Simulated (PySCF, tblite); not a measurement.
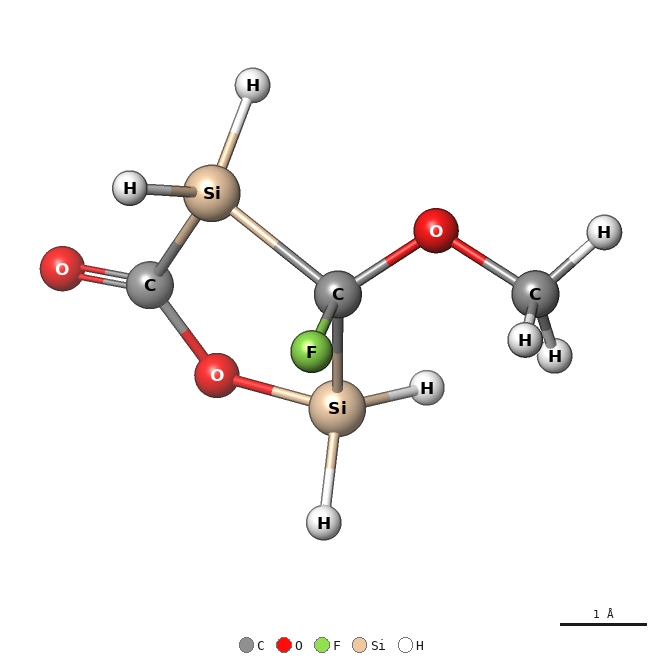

The picture shows a molecular structure as a ball-and-stick model.

The computed structure is the end point of a GFN2-xTB optimisation. A GFN2-xTB frequency run at this geometry shows a minimum.

> Count the atoms of each element.

C₃H₇FO₃Si₂, 16 atoms: 3 carbon, 7 hydrogen, 1 fluorine, 3 oxygen and 2 silicon.

> Name some functional groups or characteristic bonds that it holds.

Among them: ether, C–F bond, Si–H bond, Si–O bond.

> What is its SMILES?

CO[C@]1(F)[SiH2]OC(=O)[SiH2]1

> Which point group does it belong to?

C1.

> Does it have rings?

Independent rings (smallest set): 1 of 5 members.

More results for the same structure follow; atom numbers are the same in all pictures, views and colours differ.

### Shape

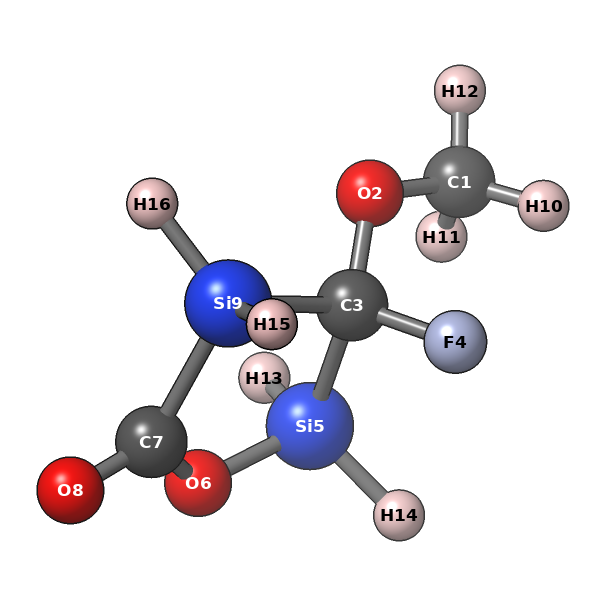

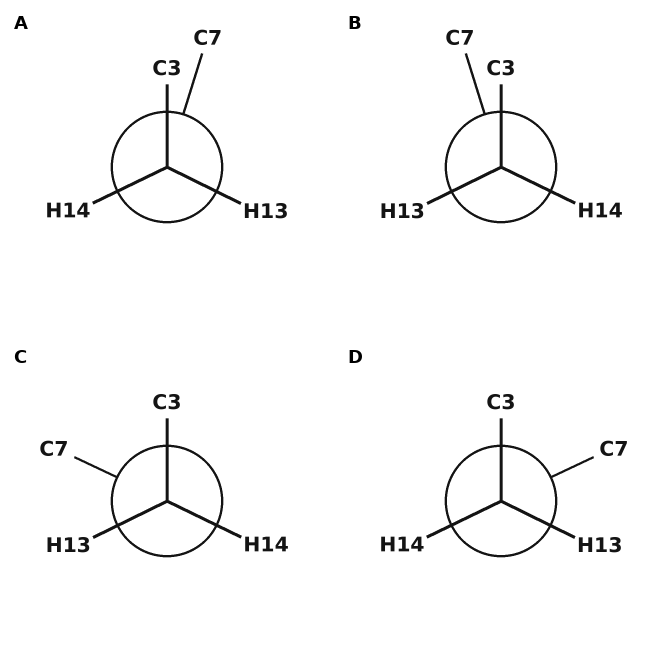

Depth is shown by fading: the farther an atom, the more it takes the colour of the background. Bonds that would overlap in a projection are set slightly apart. A GFN2-xTB frequency run at this geometry shows a minimum.

> Which Newman projection shows the view along Si5–O6, with Si5 in front?

A. The torsion angle C3–Si5–O6–C7 is 5°, synperiplanar (eclipsed).

### Charges

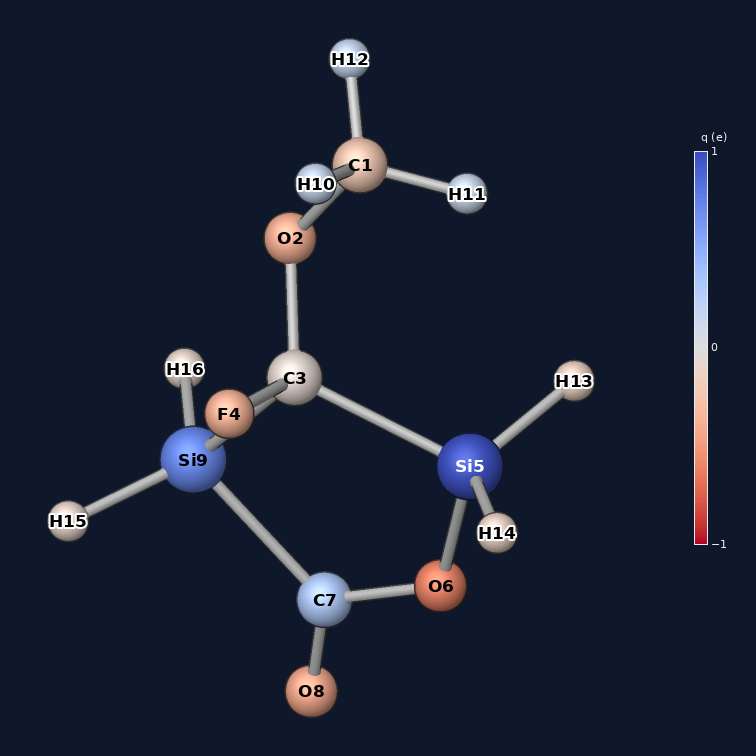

Atoms are coloured by their IAO charges. A GFN2-xTB frequency run at this geometry shows a minimum. Method: PBE0/pcSseg-1, gas phase (PySCF 2.14.0).

Give the IAO charges atom by atom.

```json
{"atom": "C1", "value (e)": "−0.21"}
{"atom": "O2", "value (e)": "−0.36"}
{"atom": "C3", "value (e)": "−0.05"}
{"atom": "F4", "value (e)": "−0.35"}
{"atom": "Si5", "value (e)": "0.95"}
{"atom": "O6", "value (e)": "−0.59"}
{"atom": "C7", "value (e)": "0.28"}
{"atom": "O8", "value (e)": "−0.40"}
{"atom": "Si9", "value (e)": "0.70"}
{"atom": "H10", "value (e)": "0.15"}
{"atom": "H11", "value (e)": "0.12"}
{"atom": "H12", "value (e)": "0.17"}
{"atom": "H13", "value (e)": "−0.13"}
{"atom": "H14", "value (e)": "−0.11"}
{"atom": "H15", "value (e)": "−0.08"}
{"atom": "H16", "value (e)": "−0.09"}
```

### Quadrupole coupling

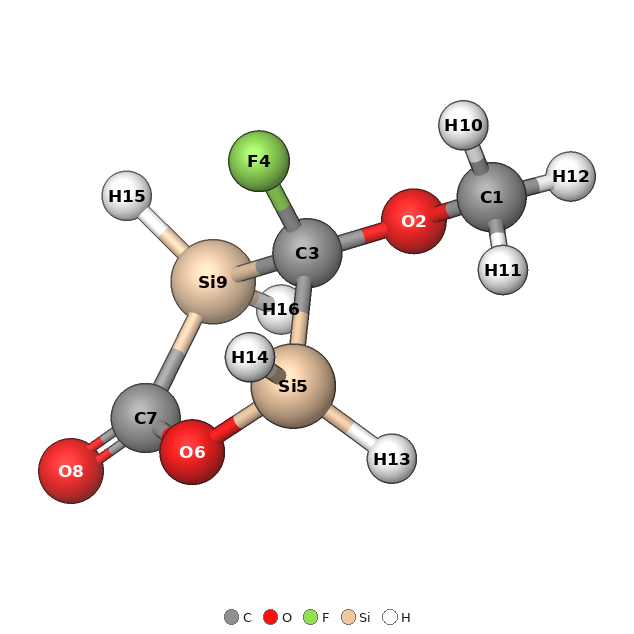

A GFN2-xTB frequency run at this geometry shows a minimum. Electric field gradients from the ground-state density, PBE0/pcSseg-1 (PySCF 2.14.0), non-relativistic apart from any core potentials.

Give the largest field-gradient component, the quadrupole coupling constant and the asymmetry for 17O at O2 (Q = −25.6 mb), 17O at O6 (Q = −25.6 mb), 17O at O8 (Q = −25.6 mb).

```json
{"atom": "O2", "V_zz (a.u.)": "1.975", "e²qQ/h (MHz)": "−11.88", "η": "0.82"}
{"atom": "O6", "V_zz (a.u.)": "1.347", "e²qQ/h (MHz)": "−8.11", "η": "0.16"}
{"atom": "O8", "V_zz (a.u.)": "−1.676", "e²qQ/h (MHz)": "10.08", "η": "0.43"}
```

### NMR shielding

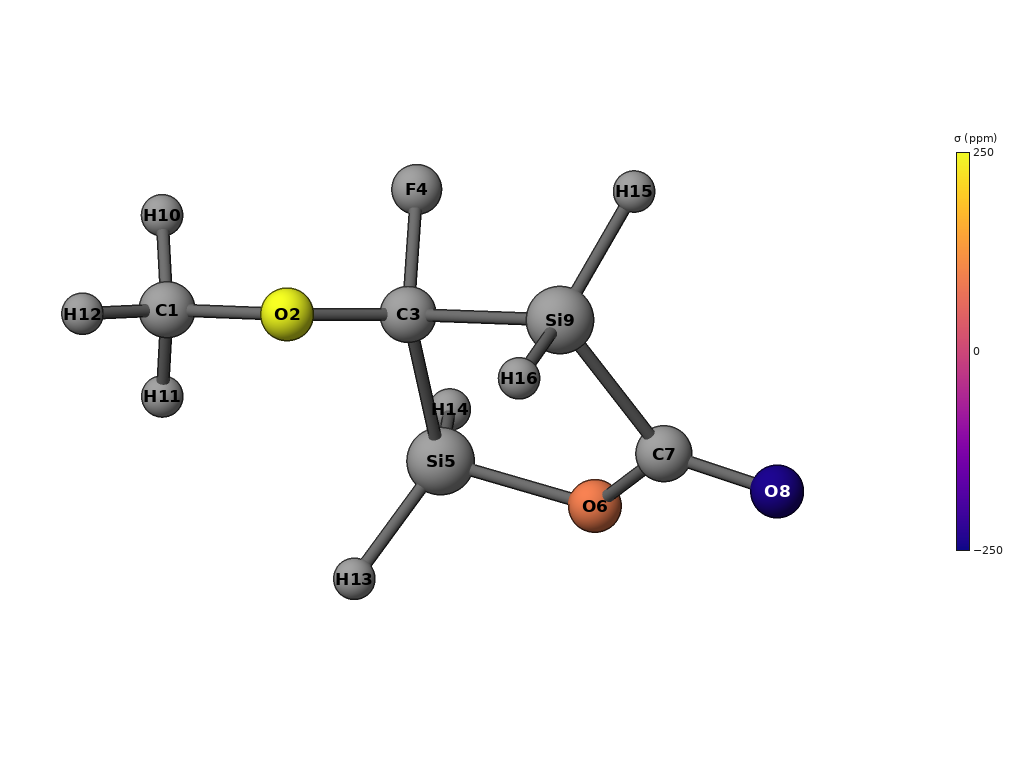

Atoms are coloured by their isotropic NMR shieldings (O only, the others grey). A GFN2-xTB frequency run at this geometry shows a minimum. Properties computed with GIAO PBE0/pcSseg-1 NMR shielding, non-relativistic, gas phase (PySCF 2.14.0).

List the isotropic NMR shieldings of the O atoms.

```json
{"atom": "O2", "σ (ppm)": "249.1"}
{"atom": "O6", "σ (ppm)": "90.1"}
{"atom": "O8", "σ (ppm)": "−236.9"}
```

The geometry is semi-empirical. Around Si such bond lengths and angles can be off by a tenth of an ångström or more and by several degrees, and values that hang on the shape move with them.

Wall time with 16 atoms in the input: PBE0/pcSseg-1 NMR shielding in PySCF, 39 s, on one thread of Arm Neoverse V1. Time covers all that its run computed. The hosts were shared with other jobs.
